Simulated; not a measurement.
## BiSb (model cell, started as rocksalt type): a soft mode frozen in

Wanted: the energy along a soft mode of BiSb (model cell, started as rocksalt type) and the structure at the end.

Program: an electronic-structure code. Level of theory: DFT PBE, scalar-relativistic, plane waves, PAW. Results are calculated unless marked as measured.

The structure was built from a prototype and need not be the compound's stable phase.

**1. The starting structure**

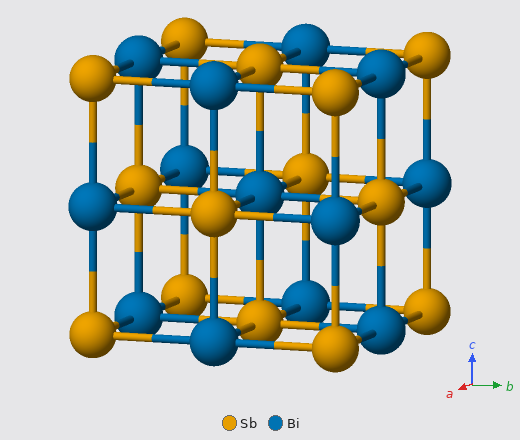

Start, viewed slightly off an axis; antimony orange, bismuth blue. This picture shows the conventional cell, with its axes. Some periodic images of atoms are drawn too.

Coordinates:

```cif
data_structure
_symmetry_space_group_name_H-M 'Fm-3m'
_symmetry_Int_Tables_number 225
_cell_length_a 6.3957
_cell_length_b 6.3957
_cell_length_c 6.3957
_cell_angle_alpha 90.000
_cell_angle_beta 90.000
_cell_angle_gamma 90.000
_cell_volume 261.61
loop_
_atom_site_label
_atom_site_type_symbol
_atom_site_symmetry_multiplicity
_atom_site_Wyckoff_symbol
_atom_site_fract_x
_atom_site_fract_y
_atom_site_fract_z
_atom_site_occupancy
Sb1 Sb 4 a 0.00000 0.00000 0.00000 1
Bi1 Bi 4 b 0.50000 0.00000 0.00000 1
```

**2. The dispersion**

The cell comes from relaxations at this level that are not shown. Stability and thermal properties need the whole zone. Linear response on a 4×4×4 q mesh gives force constants as far as a supercell of that size would.

The input, input.yaml:

```yaml
crystal:
  lattice:
    - [0.0, 3.1978333823, 3.1978333823]
    - [3.1978333823, 0.0, 3.1978333823]
    - [3.1978333823, 3.1978333823, 0.0]
  atoms:
    - { symbol: Sb, position: [0.0, 0.0, 0.0] }
    - { symbol: Bi, position: [0.5, 0.5, 0.5] }
kpoints:
  mp_grid: { grid: [12, 12, 12] }
hamiltonian:
  xc: pbe
scf:
  occupations: { method: methfessel_paxton, width: 0.2 }
output:
  eigenvalues: true
phonons:
  method: dfpt
  qmesh: [4, 4, 4]
  temperatures: { t_max: 1000, t_step: 50 }
  qpath:
    path:
      - [[0.0, 0.0, 0.0], [0.5, 0.0, 0.5], [0.625, 0.25, 0.625]]
      - [[0.375, 0.375, 0.75], [0.0, 0.0, 0.0], [0.5, 0.5, 0.5], [0.5, 0.25, 0.75], [0.5, 0.0, 0.5]]
    npoints: 10
```

On the command line:

```
> dft run input.yaml --threads 4 --pin off --max-ram 7168MiB --backend cpu --events-out ev --progress --plain --runs-dir out
```

Numbers of over 12 decimals in the logs are rounded to 6 here.

The log of the run:

```text
Engine: dft, aarch64-unknown-linux-gnu
Pseudopotentials: kind: paw
Pseudopotential: Sb, paw, valence charge 15, recommended cutoff 420 eV (normal), Sb.paw
Pseudopotential: Bi, paw, valence charge 15, recommended cutoff 420 eV (normal), Bi.paw
Functional definition: PBE
  parameter kappa = 0.804
  parameter beta = 0.066725
  exchange = pbe_x(kappa = kappa, mu = beta*pi^2/3)
  correlation = pbe_c(beta = beta)
Crystal: 2 atoms, lattice volume = 65.403 Å³
Basis set: ecut = 420 eV, 1243 PW (Γ), exchange–correlation on 64×64×64 points (8 copies of the dense FFT grid, shifted against one another)
Bands: 19, of which v1, the nominal top of the filled ones, is band 15 counted from 1 (14 counted from 0)
Symmetry: 48 space group operations
k-points: 72 of 1728
Non-local potential: Sb, projectors of the file, l = 0: 2, l = 1: 2, l = 2: 2, l = 3: 2
Non-local potential: Bi, projectors of the file, l = 0: 2, l = 1: 2, l = 2: 2, l = 3: 2
PAW form: soft (Blöchl's): semilocal exchange-correlation on the pseudo side does not see the compensation charge
PAW one-centre angular grid: Sb, 590 points (default); XC on 64 Gauss nodes
PAW one-centre angular grid: Bi, 590 points (default); XC on 64 Gauss nodes
Initial density: superposition of atomic densities (neutral atoms: chi_scale 0, normalization atom), corrected by the library's trained network
Initial wavefunctions: pseudopotential atomic-orbital guess
Functional: x = pbe(κ = 0.804, μ = 0.219515), c = pbe(β = 0.066725)
SCF iter   1: F=—  HF=-18880.964592 eV  |F-HF|=—  |Δ(HF+E_count)|=         —  Δρ=1.33e-3  dr2=2.14e-3  ethr=1.77e-3  ⟨swp⟩=5.7  Hψ=6646  notcnv=0
preconditioner: auto → Kerker (q_TF=auto, 2.396 Å⁻¹)  [metal: Δε(μ)=0.033 eV  Ē_g=8.641 eV  σ=0.200 eV  W_gap=0.14  n_scr=14 (ndim 8)  ℏωp=14.5 eV  f_vac=0.003  D(μ)=0.75/eV (n_scr^D=0)]
SCF iter   2: F=—  HF=-18880.962558 eV  |F-HF|=—  |Δ(HF+E_count)|=   2.03e-3  S|Δr|=    0.00e0  Δρ=6.56e-4  dr2=5.13e-4  ethr=7.12e-6  ⟨swp⟩=2.4  Hψ=2948  notcnv=0
SCF iter   3: F=—  HF=-18880.962536 eV  |F-HF|=—  |Δ(HF+E_count)|=   2.17e-5  S|Δr|=    0.00e0  Δρ=2.21e-4  dr2=3.27e-5  ethr=1.71e-6  ⟨swp⟩=2.6  Hψ=2222  notcnv=0
SCF iter   4: F=—  HF=-18880.962533 eV  |F-HF|=—  |Δ(HF+E_count)|=   3.07e-6  S|Δr|=    0.00e0  Δρ=1.04e-4  dr2=7.08e-6  ethr=1.09e-7  ⟨swp⟩=2.2  Hψ=2196  notcnv=0
SCF iter   5: F=—  HF=-18880.962546 eV  |F-HF|=—  |Δ(HF+E_count)|=   1.33e-5  S|Δr|=    0.00e0  Δρ=3.74e-5  dr2=1.08e-6  ethr=2.36e-8  ⟨swp⟩=2.0  Hψ=2451  notcnv=0
SCF iter   6: F=—  HF=-18880.962543 eV  |F-HF|=—  |Δ(HF+E_count)|=   2.88e-6  S|Δr|=    0.00e0  Δρ=1.17e-5  dr2=1.12e-7  ethr=3.61e-9  ⟨swp⟩=3.0  Hψ=2511  notcnv=0
SCF iter   7: F=—  HF=-18880.962543 eV  |F-HF|=—  |Δ(HF+E_count)|=   7.09e-9  S|Δr|=    0.00e0  Δρ=1.74e-6  dr2=2.51e-9  ethr=3.74e-10  ⟨swp⟩=2.0  Hψ=2452  notcnv=0
SCF iter   8: F=—  HF=-18880.962543 eV  |F-HF|=—  |Δ(HF+E_count)|=   4.07e-9  S|Δr|=    0.00e0  Δρ=1.09e-6  dr2=5.58e-10  ethr=8.36e-12  ⟨swp⟩=2.0  Hψ=2112  notcnv=0
SCF iter   9: F=—  HF=-18880.962543 eV  |F-HF|=—  |Δ(HF+E_count)|=  1.67e-10  S|Δr|=    0.00e0  Δρ=3.87e-7  dr2=8.61e-11  ethr=1.86e-12  ⟨swp⟩=2.0  Hψ=2024  notcnv=0
SCF iter  10: F=-18880.962543 eV  HF=-18880.962543 eV  |F-HF|=3.64e-12  |Δ(HF+E_count)|=  1.82e-11  S|Δr|=    0.00e0  Δρ=4.15e-8  dr2=1.15e-12  ethr=1.00e-12  ⟨swp⟩=5.0  Hψ=7250  notcnv=0
SCF 1 converged in 10 iterations: F = -18880.962543 eV  dr2 = 1.15e-12
  greatest PAW one-centre occupation: 0.996 electrons in one spin orbital (limit 2), on the Sb atom at site 0 (counted from 0), in its partial waves of l = 2
Initial density: read from a saved state, or passed on in memory by an earlier SCF of this step, an earlier step, the calling program or the single point that the run made first
iter 1 solved again at ethr=1.98e-7 eV; its pass at ethr=3.10e-3 eV (dr2=5.94e-5 eV) is discarded
SCF iter   1: F=—  HF=-18880.962544 eV  |F-HF|=—  |Δ(HF+E_count)|=         —  Δρ=2.00e-6  dr2=1.84e-9  ethr=1.98e-7  ⟨swp⟩=3.7  Hψ=10742  notcnv=0
eigensolver tolerance schedule: the retry pair's looser diagonalisation over-reported the residual by 32329.67 of it (diagonalisation noise at an unbounded share of the residual, at the tolerance the schedule requests for it); recorded, not acted on — ethr = c·dr2/N_el stays at c = 1.0e-1
preconditioner: auto → Kerker (q_TF=auto, 2.396 Å⁻¹)  [metal: Δε(μ)=0.048 eV  Ē_g=8.642 eV  σ=0.200 eV  W_gap=0.20  n_scr=14 (ndim 8)  ℏωp=14.5 eV  f_vac=0.001  D(μ)=0.76/eV (n_scr^D=0)]
SCF iter   2: F=—  HF=-18880.962543 eV  |F-HF|=—  |Δ(HF+E_count)|=   5.30e-7  S|Δr|=    0.00e0  Δρ=1.19e-6  dr2=7.29e-10  ethr=6.12e-12  ⟨swp⟩=3.7  Hψ=3733  notcnv=0
SCF iter   3: F=—  HF=-18880.962543 eV  |F-HF|=—  |Δ(HF+E_count)|=  2.51e-10  S|Δr|=    0.00e0  Δρ=7.41e-7  dr2=2.64e-10  ethr=2.43e-12  ⟨swp⟩=2.2  Hψ=2457  notcnv=0
SCF iter   4: F=—  HF=-18880.962543 eV  |F-HF|=—  |Δ(HF+E_count)|=  1.13e-10  S|Δr|=    0.00e0  Δρ=3.66e-7  dr2=6.05e-11  ethr=1.00e-12  ⟨swp⟩=2.6  Hψ=2444  notcnv=0
SCF iter   5: F=—  HF=-18880.962543 eV  |F-HF|=—  |Δ(HF+E_count)|=  1.09e-11  S|Δr|=    0.00e0  Δρ=2.44e-7  dr2=2.75e-11  ethr=1.00e-12  ⟨swp⟩=1.0  Hψ=1368  notcnv=0
SCF iter   6: F=-18880.962543 eV  HF=-18880.962543 eV  |F-HF|=7.28e-12  |Δ(HF+E_count)|=  1.09e-11  S|Δr|=    0.00e0  Δρ=1.44e-7  dr2=9.50e-12  ethr=1.00e-12  ⟨swp⟩=1.0  Hψ=3042  notcnv=0
SCF 2 converged in 6 iterations: F = -18880.962543 eV  dr2 = 9.50e-12
phonons: the bands overlap, so this run is a metal and interpolates without the dipole-dipole term. If the crystal is really an insulator or semiconductor, its LO-TO splitting is missing
NSCF: frozen V_eff on 72 k-points
WARN: eigensolver did not converge in 4 slots of this pass, the one above among them; of largest residual over every band (k=6): 1 band(s) unlocked (lowest unlocked band 18, counted from 0; max residual 5.77e-3 eV among the unlocked bands, 5.77e-3 eV over every band); of lowest unlocked band (k=6): band 18
NSCF: frozen V_eff on 163 k-points
DFPT response loops at q = (0, 0, 0) (fractional): preconditioner auto → Kerker (q_TF=auto, 2.396 Å⁻¹) (partly filled bands, converged f_vac=0.001); β = 1.00, the filter's whole step (`scf.mixing.beta` (0.50) is not read by the response loops under this deck's `scf.mixing.preconditioner`; to damp them name `kerker` or `kerker_dos`, under which they read `scf.mixing.beta`, and type it under 1.00, their step now; both keys bind the ground state too); Broyden in place of MSR1
NSCF: frozen V_eff on 1872 k-points
DFPT response loops at q = (0, 0, 0.25) (fractional): mixed as the last ones told, above
NSCF: frozen V_eff on 952 k-points
DFPT response loops at q = (0, 0, -0.5) (fractional): mixed as the last ones told, above
NSCF: frozen V_eff on 1020 k-points
DFPT response loops at q = (0, 0.25, 0.25) (fractional): mixed as the last ones told, above
NSCF: frozen V_eff on 3456 k-points
DFPT response loops at q = (0, 0.25, -0.5) (fractional): mixed as the last ones told, above
NSCF: frozen V_eff on 1872 k-points
DFPT response loops at q = (0, 0.25, -0.25) (fractional): mixed as the last ones told, above
NSCF: frozen V_eff on 560 k-points
DFPT response loops at q = (0, -0.5, -0.5) (fractional): mixed as the last ones told, above
NSCF: frozen V_eff on 1020 k-points
DFPT response loops at q = (0.25, -0.5, -0.25) (fractional): mixed as the last ones told, above
SCF converged after 10 iterations
Stability not checked: this state was not tested for a lower state beside it, because cold or Methfessel-Paxton smearing, or corrected tetrahedra, fill the levels in a way that the test cannot read (fill_not_monotonic; see scf.lower_state_search)
Free energy (F): -18880.962543 eV
Harris-Foulkes:  -18880.962543 eV  (|F-HF|=3.64e-12)
Internal energy: -18880.964406 eV  (E = F + TS)
E sigma→0 (E₀):  -18880.963009 eV
Entropy (-TS):   0.001863 eV (0.931 meV/atom)
Fermi energy:    9.708509 eV
--- Per-component energies (eV) ---
  E_band       = -278.390930
  E_kinetic    = 508.147713
  E_local      = -3129.575753  (includes V_loc(G=0)·N_el)
  E_nonlocal   = 922.310450
  E_hartree    = 1220.682677
  E_xc         = -289.381892
  E_vxc        = -240.015000  (∫ρ·V_xc dr)
  E_paw        = -15238.507864  (= ΣΔE_a)
  E_vpaw       = -780.623222  (= ΣTr[D̂ρ^β])
  E_aug_tail   = -0.000439  (compensation charges beyond the density's cutoff)
  E_ewald      = -2874.639298
  E_smearing   = 0.001863  (= −TS)
  E_closure    = 0.000000  (closes the sum)
  Σ components = -18880.962543   (vs F -18880.962543, Δ=0.00e0)
--- Band table (eV; the first three rows and the last of 72) ---
  k-point 0: bands = [... 11 lower, 3.7087, 8.2869, 8.2869, 8.2869, 12.9025, 12.9025, 12.9025, 14.9038]
  k-point 1: bands = [... 11 lower, 3.4867, 8.3071, 8.3071, 8.3892, 12.5952, 12.6133, 12.6133, 14.7427]
  k-point 2: bands = [... 11 lower, 2.9123, 8.3733, 8.3733, 8.6162, 11.9399, 11.9632, 11.9632, 14.7056]
  k-point 71: bands = [... 11 lower, 0.9353, 5.3815, 5.3815, 9.7528, 10.0742, 15.0032, 15.0032, 15.6548]
--- Phonons (Γ-DFPT): 2 representative perturbations + reference (Σ response iterations 6) ---
  ASR residual: 2.275e-5 → 0.000e0 eV/Å²; symmetrization residual: 3.817e-5 eV/Å²
  ASR residual per site (eV/Å²): 5.59e-6 2.28e-5
  Γ frequencies (cm⁻¹): -111.51 -111.51 -111.51 0.00 0.00 0.00
--- Phonons (arbitrary-q DFPT): 8 irreducible q on the 4×4×4 mesh ---
  q = [0.0000, 0.0000, 0.0000] (star 1, of the zone-centre solve; hermiticity 2.17e-5, symmetrization 3.61e-12): -111.51 -111.51 -111.51 -0.00 -0.00 0.00
  q = [0.0000, 0.0000, 0.2500] (star 8, 2 solved perturbations on 936 of 1728 k-point pairs; hermiticity 1.06e-5, symmetrization 2.07e-12): 45.76 45.76 58.69 96.74 96.74 110.37
  q = [0.0000, 0.0000, -0.5000] (star 4, 2 solved perturbations on 476 of 1728 k-point pairs; hermiticity 3.09e-8, symmetrization 1.66e-8): 71.98 71.98 91.57 102.29 102.29 114.36
  q = [0.0000, 0.2500, 0.2500] (star 6, 4 solved perturbations in 1608 linear systems a pass and spin channel, the states on 510 of 1728 k-point pairs; hermiticity 3.89e-5, symmetrization 9.56e-13): 15.07 15.07 40.23 40.23 75.50 101.52
  q = [0.0000, 0.2500, -0.5000] (star 24, 4 solved perturbations in 5328 linear systems a pass and spin channel, the states on 1728 of 1728 k-point pairs; hermiticity 6.35e-5, symmetrization 2.14e-8): 48.41 50.76 58.31 85.53 89.14 101.53
  q = [0.0000, 0.2500, -0.2500] (star 12, 4 solved perturbations in 2892 linear systems a pass and spin channel, the states on 936 of 1728 k-point pairs; hermiticity 2.27e-5, symmetrization 7.54e-13): 25.61 40.35 67.69 82.38 96.83 107.30
  q = [0.0000, -0.5000, -0.5000] (star 3, 4 solved perturbations in 886 linear systems a pass and spin channel, the states on 280 of 1728 k-point pairs; hermiticity 7.86e-5, symmetrization 6.98e-9): 17.04 17.04 28.87 63.17 66.30 66.30
  q = [0.2500, -0.5000, -0.2500] (star 6, 4 solved perturbations in 1544 linear systems a pass and spin channel, the states on 510 of 1728 k-point pairs; hermiticity 2.84e-5, symmetrization 1.12e-8): 30.30 30.30 64.88 64.88 72.20 101.05
  sum rule: each row above includes the acoustic sum rule's correction from the zone centre's row sums; it moved no ω² by more than (0.17 cm⁻¹)²
  mesh force constants: q→R imaginary residual 2.40e-18; ASR residual 2.275e-5 → 0.000e0 eV/Å²; symmetrization residual 1.776e-15 eV/Å²
  interpolated dispersion: 62 rows × 6 modes
  density of states and harmonic sums: on the 20×20×20 q-mesh, interpolated from the force constants of a 4×4×4 supercell (no non-analytic term)
  largest difference from the sums on the solved wave vectors: F 5.50e-3 eV, S 8.18e-6 and C_V 2.13e-6 eV/K
  zero-point energy: 0.025188 eV/cell   skipped modes (ω ≤ 0): 47, of them read as no rigid motion or as one in doubt: 44 (8.188e-2 modes/cell left out, lowest -111.51 cm⁻¹)   left out of the sums: 1.37e-2 of the cell's modes: C_V's classical limit lies that fraction below 3 k_B per atom; for a crystal, a wire or a layer, F and S can be off by more, and a phonons.interpolated_qmesh denser along its periods is the remedy for the sampling
```

Elapsed: 7.1 min, on 4 threads of Arm Neoverse V2, shared host; peak memory 4 GiB; 27 min of CPU time.

In the SCF lines HF is the Harris–Foulkes energy and dr2 the Hartree energy of the density residual, in eV; the loop may stop once dr2 is under the threshold and the program's other checks hold. Hψ counts applications of the Hamiltonian.

This step gave:

* volume per atom: 32.70 Å³
* gap on the k-mesh: 0 eV
* sum-rule residual before enforcement: 2.28e-5 eV/Å²
* lowest frequency on the path: -111.5 cm⁻¹
* point group: m-3m
* highest frequency on the path or at a solved wavevector: 126.7 cm⁻¹
* highest optical mode at the zone centre (no LO-TO term): -111.5 cm⁻¹
* lowest optical zone-centre mode: -111.5 cm⁻¹
* lowest mode on the q mesh (acoustic modes at Γ apart): -111.5 cm⁻¹

Frequencies (cm⁻¹) solved at each irreducible wavevector; negative means imaginary. Frequencies by wavevector, by row:

```tsv
q in reciprocal lattice units	star	mode 1	mode 2	mode 3	mode 4	mode 5	mode 6
0 0 0	1	-111.5	-111.5	-111.5	0	0	0
0 0 0.25	8	45.8	45.8	58.7	96.7	96.7	110.4
0 0 -0.5	4	72	72	91.6	102.3	102.3	114.4
0 0.25 0.25	6	15.1	15.1	40.2	40.2	75.5	101.5
0 0.25 -0.5	24	48.4	50.8	58.3	85.5	89.1	101.5
0 0.25 -0.25	12	25.6	40.4	67.7	82.4	96.8	107.3
0 -0.5 -0.5	3	17	17	28.9	63.2	66.3	66.3
0.25 -0.5 -0.25	6	30.3	30.3	64.9	64.9	72.2	101
```

Interpolated from a 4×4×4 q mesh. Phonon branches along the path, in cm⁻¹:

```tsv
point	branch 1	branch 2	branch 3	branch 4	branch 5	branch 6
Γ	-112	-112	-112	0	0	0
X	17	17	29	63	66	66
U	38	38	49	55	90	105
jump to K	38	38	49	55	90	105
Γ	-112	-112	-112	0	0	0
L	72	72	92	102	102	114
W	30	30	65	65	72	101
X	17	17	29	63	66	66
```

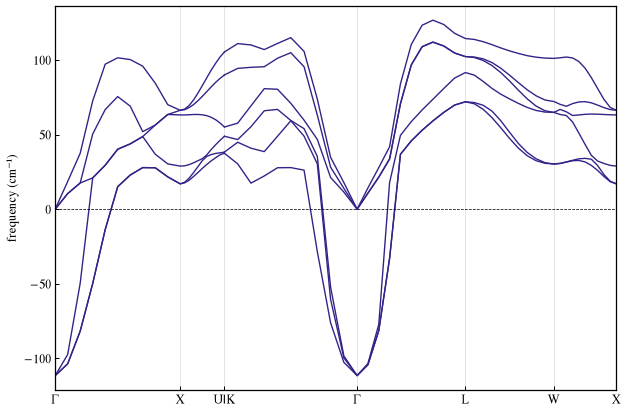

Phonon branches along the path.

Symmetry leaves 8 wavevectors to solve. The lowest mode among them, the acoustic zeros apart, lies at Γ and is imaginary, 111.5i cm⁻¹, so the energy falls along it.

**3. The mode frozen in, largest atomic shift 0 Å**

The mode followed lies at Γ with frequency 111.5i cm⁻¹ and is 3-fold degenerate, the softest among the wavevectors solved. At small amplitude the distorted cell has space group no. 160 by a symmetry search on the positions. The undistorted cell that holds it gives the zero of energy on the same k mesh.

input.yaml, the sections that differ from step 2:

```yaml
output:
  forces: true
  stress: true
  eigenvalues: true
# crystal, kpoints, hamiltonian, scf: as in step 2
# phonons: removed
```

The log of the run:

```text
[...]
Crystal: 2 atoms, lattice volume = 65.403 Å³
Basis set: ecut = 420 eV, 1243 PW (Γ), exchange–correlation on 64×64×64 points (8 copies of the dense FFT grid, shifted against one another)
Bands: 19, of which v1, the nominal top of the filled ones, is band 15 counted from 1 (14 counted from 0)
Symmetry: 48 space group operations
[...]
k-points: 72 of 1728
[...]
--- Band table (eV; the first three rows and the last of 72) ---
  k-point 0: bands = [... 11 lower, 3.7087, 8.2869, 8.2869, 8.2869, 12.9025, 12.9025, 12.9025, 14.9038]
  k-point 1: bands = [... 11 lower, 3.4868, 8.3071, 8.3071, 8.3893, 12.5952, 12.6133, 12.6133, 14.7427]
  k-point 2: bands = [... 11 lower, 2.9123, 8.3733, 8.3733, 8.6162, 11.9400, 11.9632, 11.9632, 14.7057]
  k-point 71: bands = [... 11 lower, 0.9353, 5.3815, 5.3815, 9.7528, 10.0743, 15.0032, 15.0032, 15.6548]
[key lines of the parts left out:]
SCF converged after 7 iterations
Free energy (F): -18880.962543 eV
Fermi energy:    9.708519 eV
P = ⅓ Tr σ = -0.0078 GPa (-0.078 kbar)
```

Elapsed: 1.2 s, on 4 threads; peak memory 0.39 GiB; 4.3 s of CPU time.

This step gave:

* pressure: -0.007848 GPa
* energy from the undistorted cell: 0 meV/atom

The run ends at a pressure of -0.01 GPa.

**4. The mode frozen in, largest atomic shift 0.22 Å**

The atoms are moved along the unstable eigenvector, the largest shift by 0.22 Å, with the cell fixed.

input.yaml, the sections that differ from step 3:

```yaml
crystal:
  lattice:
    - [0.0, 3.1978333823, 3.1978333823]
    - [3.1978333823, 0.0, 3.1978333823]
    - [3.1978333823, 3.1978333823, 0.0]
  atoms:
    - { symbol: Sb, position: [-0.0595795859, 0.019859862, 0.019859862] }
    - { symbol: Bi, position: [0.5347133529, 0.4884288824, 0.4884288824] }
# kpoints, hamiltonian, scf, output: as in step 3
```

The log of the run:

```text
[...]
Crystal: 2 atoms, lattice volume = 65.403 Å³
Basis set: ecut = 420 eV, 1243 PW (Γ), exchange–correlation on 64×64×64 points (8 copies of the dense FFT grid, shifted against one another)
Bands: 19, of which v1, the nominal top of the filled ones, is band 15 counted from 1 (14 counted from 0)
Symmetry: 6 space group operations
[...]
k-points: 189 of 1728 (time reversal used)
[...]
--- Band table (eV; the first three rows and the last of 189) ---
  k-point 0: bands = [... 11 lower, 3.8233, 8.1848, 8.1848, 8.5465, 12.2629, 12.8057, 12.8057, 15.0956]
  k-point 1: bands = [... 11 lower, 3.5879, 8.1879, 8.2741, 8.5667, 12.1262, 12.5719, 12.6151, 14.8363]
  k-point 2: bands = [... 11 lower, 2.9847, 8.2022, 8.4268, 8.6599, 11.7007, 12.0813, 12.1328, 14.6720]
  k-point 188: bands = [... 11 lower, 0.8041, 8.7569, 8.7569, 8.7898, 10.0092, 10.0092, 10.5023, 17.2226]
[key lines of the parts left out:]
SCF converged after 6 iterations
Free energy (F): -18881.016220 eV
Fermi energy:    9.698271 eV
P = ⅓ Tr σ = 1.8995 GPa (18.995 kbar)
```

The job ended after 4.5 s (4 threads; peak memory 0.53 GiB).

Numbers from this step:

* pressure: 1.900 GPa
* gap on the k-mesh: 0.1220 eV
* energy from the undistorted cell: -26.89 meV/atom

The energy, extrapolated to zero smearing, is -26.89 meV/atom against the undistorted cell.

The run ends at a pressure of 1.90 GPa, with forces up to 0.22 eV/Å.

**5. Energy along the mode, all amplitudes (two of the runs are shown above)**

An imaginary frequency means negative curvature, so the energy should fall and then rise again as anharmonic terms take over.

This step gave:

| Quantity | Value |
| --- | --- |
| depth at the lowest point sampled | 26.89 meV/atom |
| largest atomic shift at that point | 0.22 Å |

The energy from the parent by largest atomic shift:

```tsv
largest atomic shift (Å)	energy from the parent (meV/atom)
0.000	0
0.040	-3.38
0.080	-12.3
0.140	-26.1
0.220	-26.9
0.320	19.4
```

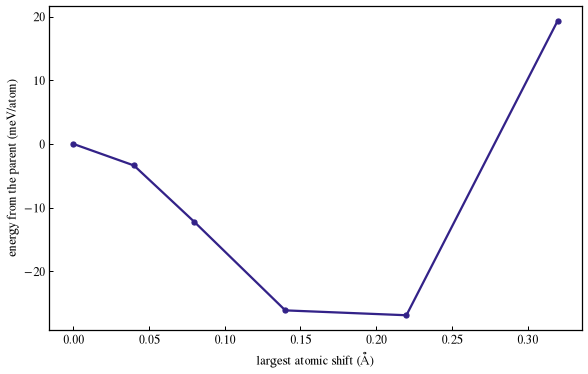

Energy from the parent, plotted against largest atomic shift.

Displacement at unit largest shift by atom:

```tsv
atom	x (Å)	y (Å)	z (Å)	size
Sb1	0.577	-0.577	-0.577	0.999
Bi2	-0.336	0.336	0.336	0.582
```

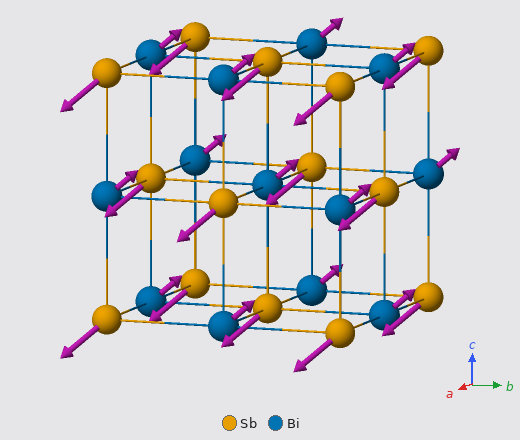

Displacement at unit largest shift as arrows, the longest 0.999 Å. Some periodic images of atoms are drawn too.

The lowest of the steps tried is at 0.22 Å, 26.9 meV/atom below the parent; the bottom of the well need not coincide with a step.

[end of part 1 of 3]

[Logs are printed without paths, hosts, clocks, repeated set-up lines and the standing remarks that a program may print on its own settings, such as how far it seeks lower states.]

[Hosts, paths, dates, database ids (printed as entryN), source tags and the programs' standing remarks are cut or masked in the printed files.]
